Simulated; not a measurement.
## Si₂H₆: molecular dynamics (part 1 of 3)

- system: Si₂H₆
- method: RKS revPBE/def2-SVP

It belongs to a series of runs on one base structure; here: dynamics from the start.

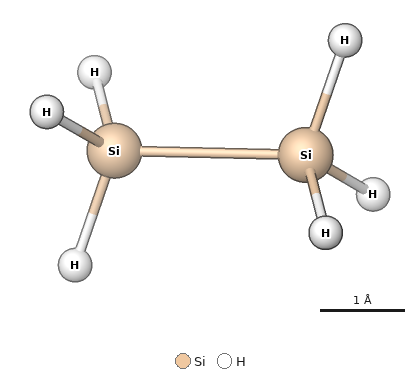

**Figure 1.** The starting structure (ball-and-stick view, seen at a tilt). Bond lengths as drawn: H–Si 1.51 Å and Si–Si 2.36 Å.

Input
```yaml
crystal:
  periodic: [false, false, false]
  atoms:
    - { symbol: Si, position_ang: [0.034846, 0.059081, 0.024587] }
    - { symbol: H, position_ang: [0.585042, -0.180777, 1.407336] }
    - { symbol: H, position_ang: [1.177405, 0.414807, -0.892269] }
    - { symbol: H, position_ang: [-0.918021, 1.22593, 0.081333] }
    - { symbol: Si, position_ang: [-1.080411, -1.871457, -0.763334] }
    - { symbol: H, position_ang: [-2.218144, -2.232752, 0.157227] }
    - { symbol: H, position_ang: [-1.637087, -1.626704, -2.142766] }
    - { symbol: H, position_ang: [-0.126128, -3.036628, -0.828813] }
basis:
  gaussian: { orbitals: def2-SVP }
hamiltonian:
  xc: revpbe
md:
  timestep: 0.5
  n_steps: 250
  ensemble: nvt_langevin
  temperature: 50.0
  initial_velocities: maxwell_boltzmann
  seed: 496682
  friction: 0.05
  temperature_schedule:
    - { n_steps: 62, end_temperature: 50.0 }
    - { n_steps: 188, end_temperature: 150.0 }
```

Machine: 1 thread of Arm Neoverse V1, 24 GiB of memory available, shared host.

Command:
```bash
dft run input.yaml --threads 1 --pin off --max-ram 2048MiB --backend cpu --events-out ev --progress --plain --runs-dir out
```

What the program printed
```
Engine: dft, aarch64-unknown-linux-gnu
Functional definition: revPBE
  parameter kappa = 1.245
  parameter beta = 0.06672455060314922
  exchange = pbe_x(kappa = kappa, mu = beta*pi^2/3)
  correlation = pbe_c(beta = beta)
740 factors; their error is unknown
mean field evaluation 1: about -15843.4614 eV, gradient 1.3e1 eV
mean field evaluation 2: about -15844.1680 eV, gradient 5.2e0 eV
mean field evaluation 4: about -15844.2906 eV, gradient 2.5e-1 eV
mean field evaluation 8: about -15844.2228 eV, gradient 1.6e-2 eV
mean field -15844.22278397 eV, -582.2644477111 hartree, gradient 6.9e-5 eV, S^2 0.000000; 0 other end points of the search recorded, 0 dependent functions left out
the calculation of the forces begins
reference -15844.22282593 eV, -582.2644492530 hartree; 17, 17 occupied and 49, 49 virtual orbitals, 740 factors
md step     0: t =     0.00 fs  T =    43.7 K (target 50.0 K)  F+E_penalty+E_count = -15844.22278397 eV  E_kin = 0.045241 eV  (19 SCF iters)
these checks for a lower state are left out or cut short: starts, cluster_reference, orbital_swaps, neighbouring_geometries, increment
740 factors; their error is unknown
mean field evaluation 16: about -15844.2219 eV, gradient 2.7e-5 eV
mean field -15844.22190550 eV, -582.2644154277 hartree, gradient 7.8e-6 eV, S^2 0.000000; 0 other end points of the search recorded, 0 dependent functions left out
the calculation of the forces begins
reference -15844.22194745 eV, -582.2644169696 hartree; 17, 17 occupied and 49, 49 virtual orbitals, 740 factors
md step     1: t =     0.50 fs  T =    40.3 K (target 50.0 K)  F+E_penalty+E_count = -15844.22190550 eV  E_kin = 0.041657 eV  (25 SCF iters)
[... from here on the SCF iterations and repeated set-up lines of each step are left out, up to the last step ...]
md step     2: t =     1.00 fs  T =    32.7 K (target 50.0 K)  F+E_penalty+E_count = -15844.21935440 eV  E_kin = 0.033852 eV  (25 SCF iters)
md step     3: t =     1.50 fs  T =    25.5 K (target 50.0 K)  F+E_penalty+E_count = -15844.21572887 eV  E_kin = 0.026334 eV  (19 SCF iters)
md step     4: t =     2.00 fs  T =    23.5 K (target 50.0 K)  F+E_penalty+E_count = -15844.21169122 eV  E_kin = 0.024348 eV  (19 SCF iters)
md step     5: t =     2.50 fs  T =    20.7 K (target 50.0 K)  F+E_penalty+E_count = -15844.20819369 eV  E_kin = 0.021366 eV  (19 SCF iters)
md step     6: t =     3.00 fs  T =    15.7 K (target 50.0 K)  F+E_penalty+E_count = -15844.20598773 eV  E_kin = 0.016282 eV  (19 SCF iters)
md step     7: t =     3.50 fs  T =    14.1 K (target 50.0 K)  F+E_penalty+E_count = -15844.20505760 eV  E_kin = 0.014619 eV  (18 SCF iters)
md step     8: t =     4.00 fs  T =    17.8 K (target 50.0 K)  F+E_penalty+E_count = -15844.20511675 eV  E_kin = 0.018431 eV  (18 SCF iters)
md step     9: t =     4.50 fs  T =    26.0 K (target 50.0 K)  F+E_penalty+E_count = -15844.20644129 eV  E_kin = 0.026856 eV  (18 SCF iters)
md step    10: t =     5.00 fs  T =    28.5 K (target 50.0 K)  F+E_penalty+E_count = -15844.20901592 eV  E_kin = 0.029426 eV  (19 SCF iters)
md step    11: t =     5.50 fs  T =    25.6 K (target 50.0 K)  F+E_penalty+E_count = -15844.21155565 eV  E_kin = 0.026452 eV  (19 SCF iters)
md step    12: t =     6.00 fs  T =    26.2 K (target 50.0 K)  F+E_penalty+E_count = -15844.21358839 eV  E_kin = 0.027058 eV  (19 SCF iters)
md step    13: t =     6.50 fs  T =    27.5 K (target 50.0 K)  F+E_penalty+E_count = -15844.21503923 eV  E_kin = 0.028458 eV  (19 SCF iters)
md step    14: t =     7.00 fs  T =    30.4 K (target 50.0 K)  F+E_penalty+E_count = -15844.21577776 eV  E_kin = 0.031481 eV  (19 SCF iters)
md step    15: t =     7.50 fs  T =    26.1 K (target 50.0 K)  F+E_penalty+E_count = -15844.21582984 eV  E_kin = 0.027004 eV  (19 SCF iters)
md step    16: t =     8.00 fs  T =    29.1 K (target 50.0 K)  F+E_penalty+E_count = -15844.21527726 eV  E_kin = 0.030070 eV  (19 SCF iters)
md step    17: t =     8.50 fs  T =    27.5 K (target 50.0 K)  F+E_penalty+E_count = -15844.21418410 eV  E_kin = 0.028474 eV  (19 SCF iters)
md step    18: t =     9.00 fs  T =    25.7 K (target 50.0 K)  F+E_penalty+E_count = -15844.21292254 eV  E_kin = 0.026544 eV  (19 SCF iters)
md step    19: t =     9.50 fs  T =    27.3 K (target 50.0 K)  F+E_penalty+E_count = -15844.21167720 eV  E_kin = 0.028245 eV  (22 SCF iters)
md step    20: t =    10.00 fs  T =    31.3 K (target 50.0 K)  F+E_penalty+E_count = -15844.21074938 eV  E_kin = 0.032365 eV  (18 SCF iters)
md step    21: t =    10.50 fs  T =    38.4 K (target 50.0 K)  F+E_penalty+E_count = -15844.21033834 eV  E_kin = 0.039725 eV  (19 SCF iters)
md step    22: t =    11.00 fs  T =    42.1 K (target 50.0 K)  F+E_penalty+E_count = -15844.21015659 eV  E_kin = 0.043537 eV  (19 SCF iters)
md step    23: t =    11.50 fs  T =    43.9 K (target 50.0 K)  F+E_penalty+E_count = -15844.21006845 eV  E_kin = 0.045386 eV  (19 SCF iters)
md step    24: t =    12.00 fs  T =    44.3 K (target 50.0 K)  F+E_penalty+E_count = -15844.20999104 eV  E_kin = 0.045770 eV  (19 SCF iters)
md step    25: t =    12.50 fs  T =    52.9 K (target 50.0 K)  F+E_penalty+E_count = -15844.20983116 eV  E_kin = 0.054674 eV  (19 SCF iters)
md step    26: t =    13.00 fs  T =    53.1 K (target 50.0 K)  F+E_penalty+E_count = -15844.20942779 eV  E_kin = 0.054888 eV  (19 SCF iters)
md step    27: t =    13.50 fs  T =    58.4 K (target 50.0 K)  F+E_penalty+E_count = -15844.20891360 eV  E_kin = 0.060344 eV  (19 SCF iters)
md step    28: t =    14.00 fs  T =    57.8 K (target 50.0 K)  F+E_penalty+E_count = -15844.20814937 eV  E_kin = 0.059801 eV  (19 SCF iters)
md step    29: t =    14.50 fs  T =    52.4 K (target 50.0 K)  F+E_penalty+E_count = -15844.20728138 eV  E_kin = 0.054236 eV  (19 SCF iters)
md step    30: t =    15.00 fs  T =    51.2 K (target 50.0 K)  F+E_penalty+E_count = -15844.20656408 eV  E_kin = 0.052948 eV  (19 SCF iters)
md step    31: t =    15.50 fs  T =    52.1 K (target 50.0 K)  F+E_penalty+E_count = -15844.20586221 eV  E_kin = 0.053825 eV  (19 SCF iters)
md step    32: t =    16.00 fs  T =    61.7 K (target 50.0 K)  F+E_penalty+E_count = -15844.20472065 eV  E_kin = 0.063786 eV  (19 SCF iters)
md step    33: t =    16.50 fs  T =    62.0 K (target 50.0 K)  F+E_penalty+E_count = -15844.20311234 eV  E_kin = 0.064064 eV  (19 SCF iters)
md step    34: t =    17.00 fs  T =    56.7 K (target 50.0 K)  F+E_penalty+E_count = -15844.20148207 eV  E_kin = 0.058667 eV  (19 SCF iters)
md step    35: t =    17.50 fs  T =    58.9 K (target 50.0 K)  F+E_penalty+E_count = -15844.19958757 eV  E_kin = 0.060956 eV  (19 SCF iters)
md step    36: t =    18.00 fs  T =    57.5 K (target 50.0 K)  F+E_penalty+E_count = -15844.19726881 eV  E_kin = 0.059444 eV  (19 SCF iters)
md step    37: t =    18.50 fs  T =    49.9 K (target 50.0 K)  F+E_penalty+E_count = -15844.19457032 eV  E_kin = 0.051609 eV  (19 SCF iters)
md step    38: t =    19.00 fs  T =    51.2 K (target 50.0 K)  F+E_penalty+E_count = -15844.19167368 eV  E_kin = 0.052968 eV  (19 SCF iters)
md step    39: t =    19.50 fs  T =    52.1 K (target 50.0 K)  F+E_penalty+E_count = -15844.18875025 eV  E_kin = 0.053902 eV  (19 SCF iters)
md step    40: t =    20.00 fs  T =    44.2 K (target 50.0 K)  F+E_penalty+E_count = -15844.18614566 eV  E_kin = 0.045709 eV  (19 SCF iters)
md step    41: t =    20.50 fs  T =    46.5 K (target 50.0 K)  F+E_penalty+E_count = -15844.18391660 eV  E_kin = 0.048086 eV  (19 SCF iters)
md step    42: t =    21.00 fs  T =    43.4 K (target 50.0 K)  F+E_penalty+E_count = -15844.18182960 eV  E_kin = 0.044834 eV  (19 SCF iters)
md step    43: t =    21.50 fs  T =    36.5 K (target 50.0 K)  F+E_penalty+E_count = -15844.18040306 eV  E_kin = 0.037752 eV  (22 SCF iters)
md step    44: t =    22.00 fs  T =    42.2 K (target 50.0 K)  F+E_penalty+E_count = -15844.17914214 eV  E_kin = 0.043645 eV  (19 SCF iters)
md step    45: t =    22.50 fs  T =    42.0 K (target 50.0 K)  F+E_penalty+E_count = -15844.17810144 eV  E_kin = 0.043433 eV  (19 SCF iters)
md step    46: t =    23.00 fs  T =    41.9 K (target 50.0 K)  F+E_penalty+E_count = -15844.17763006 eV  E_kin = 0.043310 eV  (19 SCF iters)
md step    47: t =    23.50 fs  T =    43.8 K (target 50.0 K)  F+E_penalty+E_count = -15844.17724466 eV  E_kin = 0.045241 eV  (19 SCF iters)
md step    48: t =    24.00 fs  T =    49.4 K (target 50.0 K)  F+E_penalty+E_count = -15844.17703520 eV  E_kin = 0.051095 eV  (19 SCF iters)
md step    49: t =    24.50 fs  T =    51.9 K (target 50.0 K)  F+E_penalty+E_count = -15844.17682738 eV  E_kin = 0.053624 eV  (19 SCF iters)
md step    50: t =    25.00 fs  T =    48.8 K (target 50.0 K)  F+E_penalty+E_count = -15844.17634568 eV  E_kin = 0.050418 eV  (19 SCF iters)
md step    51: t =    25.50 fs  T =    56.8 K (target 50.0 K)  F+E_penalty+E_count = -15844.17561389 eV  E_kin = 0.058785 eV  (19 SCF iters)
md step    52: t =    26.00 fs  T =    63.7 K (target 50.0 K)  F+E_penalty+E_count = -15844.17423335 eV  E_kin = 0.065887 eV  (19 SCF iters)
md step    53: t =    26.50 fs  T =    62.0 K (target 50.0 K)  F+E_penalty+E_count = -15844.17214907 eV  E_kin = 0.064106 eV  (19 SCF iters)
md step    54: t =    27.00 fs  T =    66.6 K (target 50.0 K)  F+E_penalty+E_count = -15844.17000080 eV  E_kin = 0.068897 eV  (19 SCF iters)
md step    55: t =    27.50 fs  T =    65.2 K (target 50.0 K)  F+E_penalty+E_count = -15844.16820649 eV  E_kin = 0.067428 eV  (19 SCF iters)
md step    56: t =    28.00 fs  T =    60.8 K (target 50.0 K)  F+E_penalty+E_count = -15844.16689323 eV  E_kin = 0.062882 eV  (19 SCF iters)
md step    57: t =    28.50 fs  T =    59.7 K (target 50.0 K)  F+E_penalty+E_count = -15844.16628733 eV  E_kin = 0.061713 eV  (19 SCF iters)
md step    58: t =    29.00 fs  T =    63.0 K (target 50.0 K)  F+E_penalty+E_count = -15844.16649643 eV  E_kin = 0.065188 eV  (19 SCF iters)
md step    59: t =    29.50 fs  T =    59.2 K (target 50.0 K)  F+E_penalty+E_count = -15844.16743201 eV  E_kin = 0.061175 eV  (19 SCF iters)
md step    60: t =    30.00 fs  T =    57.5 K (target 50.0 K)  F+E_penalty+E_count = -15844.16918290 eV  E_kin = 0.059437 eV  (19 SCF iters)
md step    61: t =    30.50 fs  T =    63.5 K (target 50.0 K)  F+E_penalty+E_count = -15844.17211834 eV  E_kin = 0.065659 eV  (19 SCF iters)
md step    62: t =    31.00 fs  T =    61.6 K (target 50.0 K)  F+E_penalty+E_count = -15844.17553612 eV  E_kin = 0.063729 eV  (19 SCF iters)
md step    63: t =    31.50 fs  T =    66.5 K (target 50.3 K)  F+E_penalty+E_count = -15844.17871448 eV  E_kin = 0.068724 eV  (25 SCF iters)
md step    64: t =    32.00 fs  T =    68.8 K (target 50.8 K)  F+E_penalty+E_count = -15844.18085151 eV  E_kin = 0.071119 eV  (25 SCF iters)
md step    65: t =    32.50 fs  T =    62.2 K (target 51.3 K)  F+E_penalty+E_count = -15844.18103139 eV  E_kin = 0.064369 eV  (25 SCF iters)
md step    66: t =    33.00 fs  T =    54.2 K (target 51.9 K)  F+E_penalty+E_count = -15844.17989362 eV  E_kin = 0.056064 eV  (23 SCF iters)
md step    67: t =    33.50 fs  T =    55.2 K (target 52.4 K)  F+E_penalty+E_count = -15844.17855548 eV  E_kin = 0.057103 eV  (19 SCF iters)
md step    68: t =    34.00 fs  T =    55.7 K (target 52.9 K)  F+E_penalty+E_count = -15844.17734453 eV  E_kin = 0.057650 eV  (19 SCF iters)
md step    69: t =    34.50 fs  T =    47.9 K (target 53.5 K)  F+E_penalty+E_count = -15844.17609977 eV  E_kin = 0.049560 eV  (19 SCF iters)
md step    70: t =    35.00 fs  T =    41.0 K (target 54.0 K)  F+E_penalty+E_count = -15844.17530207 eV  E_kin = 0.042384 eV  (19 SCF iters)
md step    71: t =    35.50 fs  T =    45.8 K (target 54.5 K)  F+E_penalty+E_count = -15844.17550722 eV  E_kin = 0.047333 eV  (19 SCF iters)
md step    72: t =    36.00 fs  T =    45.6 K (target 55.1 K)  F+E_penalty+E_count = -15844.17629227 eV  E_kin = 0.047109 eV  (19 SCF iters)
md step    73: t =    36.50 fs  T =    46.6 K (target 55.6 K)  F+E_penalty+E_count = -15844.17766554 eV  E_kin = 0.048140 eV  (19 SCF iters)
md step    74: t =    37.00 fs  T =    52.9 K (target 56.1 K)  F+E_penalty+E_count = -15844.17911140 eV  E_kin = 0.054656 eV  (19 SCF iters)
md step    75: t =    37.50 fs  T =    50.2 K (target 56.6 K)  F+E_penalty+E_count = -15844.17990101 eV  E_kin = 0.051916 eV  (19 SCF iters)
md step    76: t =    38.00 fs  T =    58.8 K (target 57.2 K)  F+E_penalty+E_count = -15844.18028749 eV  E_kin = 0.060783 eV  (19 SCF iters)
md step    77: t =    38.50 fs  T =    61.1 K (target 57.7 K)  F+E_penalty+E_count = -15844.18056360 eV  E_kin = 0.063204 eV  (19 SCF iters)
md step    78: t =    39.00 fs  T =    57.5 K (target 58.2 K)  F+E_penalty+E_count = -15844.18051007 eV  E_kin = 0.059416 eV  (19 SCF iters)
md step    79: t =    39.50 fs  T =    64.3 K (target 58.8 K)  F+E_penalty+E_count = -15844.17989438 eV  E_kin = 0.066474 eV  (19 SCF iters)
md step    80: t =    40.00 fs  T =    58.5 K (target 59.3 K)  F+E_penalty+E_count = -15844.17942117 eV  E_kin = 0.060464 eV  (19 SCF iters)
md step    81: t =    40.50 fs  T =    57.1 K (target 59.8 K)  F+E_penalty+E_count = -15844.17889862 eV  E_kin = 0.059009 eV  (19 SCF iters)
md step    82: t =    41.00 fs  T =    52.8 K (target 60.4 K)  F+E_penalty+E_count = -15844.17798711 eV  E_kin = 0.054580 eV  (19 SCF iters)
md step    83: t =    41.50 fs  T =    55.3 K (target 60.9 K)  F+E_penalty+E_count = -15844.17734612 eV  E_kin = 0.057201 eV  (19 SCF iters)
md step    84: t =    42.00 fs  T =    67.3 K (target 61.4 K)  F+E_penalty+E_count = -15844.17653391 eV  E_kin = 0.069547 eV  (19 SCF iters)
md step    85: t =    42.50 fs  T =    72.2 K (target 62.0 K)  F+E_penalty+E_count = -15844.17474223 eV  E_kin = 0.074670 eV  (19 SCF iters)
md step    86: t =    43.00 fs  T =    69.9 K (target 62.5 K)  F+E_penalty+E_count = -15844.17251970 eV  E_kin = 0.072247 eV  (19 SCF iters)
md step    87: t =    43.50 fs  T =    66.0 K (target 63.0 K)  F+E_penalty+E_count = -15844.17045426 eV  E_kin = 0.068228 eV  (19 SCF iters)
md step    88: t =    44.00 fs  T =    74.1 K (target 63.6 K)  F+E_penalty+E_count = -15844.16829156 eV  E_kin = 0.076587 eV  (19 SCF iters)
md step    89: t =    44.50 fs  T =    75.0 K (target 64.1 K)  F+E_penalty+E_count = -15844.16608126 eV  E_kin = 0.077580 eV  (19 SCF iters)
md step    90: t =    45.00 fs  T =    67.6 K (target 64.6 K)  F+E_penalty+E_count = -15844.16447152 eV  E_kin = 0.069913 eV  (19 SCF iters)
md step    91: t =    45.50 fs  T =    67.7 K (target 65.2 K)  F+E_penalty+E_count = -15844.16416152 eV  E_kin = 0.069979 eV  (22 SCF iters)
md step    92: t =    46.00 fs  T =    65.4 K (target 65.7 K)  F+E_penalty+E_count = -15844.16513058 eV  E_kin = 0.067593 eV  (19 SCF iters)
md step    93: t =    46.50 fs  T =    71.6 K (target 66.2 K)  F+E_penalty+E_count = -15844.16642019 eV  E_kin = 0.074000 eV  (19 SCF iters)
md step    94: t =    47.00 fs  T =    73.2 K (target 66.8 K)  F+E_penalty+E_count = -15844.16747766 eV  E_kin = 0.075708 eV  (19 SCF iters)
md step    95: t =    47.50 fs  T =    74.1 K (target 67.3 K)  F+E_penalty+E_count = -15844.16842788 eV  E_kin = 0.076574 eV  (25 SCF iters)
md step    96: t =    48.00 fs  T =    68.5 K (target 67.8 K)  F+E_penalty+E_count = -15844.16912349 eV  E_kin = 0.070829 eV  (25 SCF iters)
md step    97: t =    48.50 fs  T =    63.1 K (target 68.4 K)  F+E_penalty+E_count = -15844.16909541 eV  E_kin = 0.065292 eV  (26 SCF iters)
md step    98: t =    49.00 fs  T =    57.8 K (target 68.9 K)  F+E_penalty+E_count = -15844.16840880 eV  E_kin = 0.059810 eV  (26 SCF iters)
md step    99: t =    49.50 fs  T =    64.3 K (target 69.4 K)  F+E_penalty+E_count = -15844.16788202 eV  E_kin = 0.066458 eV  (26 SCF iters)
md step   100: t =    50.00 fs  T =    64.9 K (target 69.9 K)  F+E_penalty+E_count = -15844.16751507 eV  E_kin = 0.067099 eV  (26 SCF iters)
md step   101: t =    50.50 fs  T =    68.9 K (target 70.5 K)  F+E_penalty+E_count = -15844.16735977 eV  E_kin = 0.071252 eV  (26 SCF iters)
md step   102: t =    51.00 fs  T =    69.7 K (target 71.0 K)  F+E_penalty+E_count = -15844.16783124 eV  E_kin = 0.072054 eV  (26 SCF iters)
md step   103: t =    51.50 fs  T =    66.6 K (target 71.5 K)  F+E_penalty+E_count = -15844.16887694 eV  E_kin = 0.068902 eV  (26 SCF iters)
md step   104: t =    52.00 fs  T =    67.9 K (target 72.1 K)  F+E_penalty+E_count = -15844.17029426 eV  E_kin = 0.070176 eV  (26 SCF iters)
md step   105: t =    52.50 fs  T =    63.7 K (target 72.6 K)  F+E_penalty+E_count = -15844.17207428 eV  E_kin = 0.065830 eV  (26 SCF iters)
md step   106: t =    53.00 fs  T =    68.5 K (target 73.1 K)  F+E_penalty+E_count = -15844.17427238 eV  E_kin = 0.070849 eV  (26 SCF iters)
md step   107: t =    53.50 fs  T =    76.3 K (target 73.7 K)  F+E_penalty+E_count = -15844.17649076 eV  E_kin = 0.078908 eV  (25 SCF iters)
md step   108: t =    54.00 fs  T =    82.9 K (target 74.2 K)  F+E_penalty+E_count = -15844.17886855 eV  E_kin = 0.085681 eV  (25 SCF iters)
md step   109: t =    54.50 fs  T =    94.8 K (target 74.7 K)  F+E_penalty+E_count = -15844.18025750 eV  E_kin = 0.098006 eV  (22 SCF iters)
```

Run time: the revPBE/def2-SVP dynamics run behind this (8 atoms in its input) took 5.6 min of wall time on one thread of Arm Neoverse V1. The machine was shared with other jobs. The program was a development build.
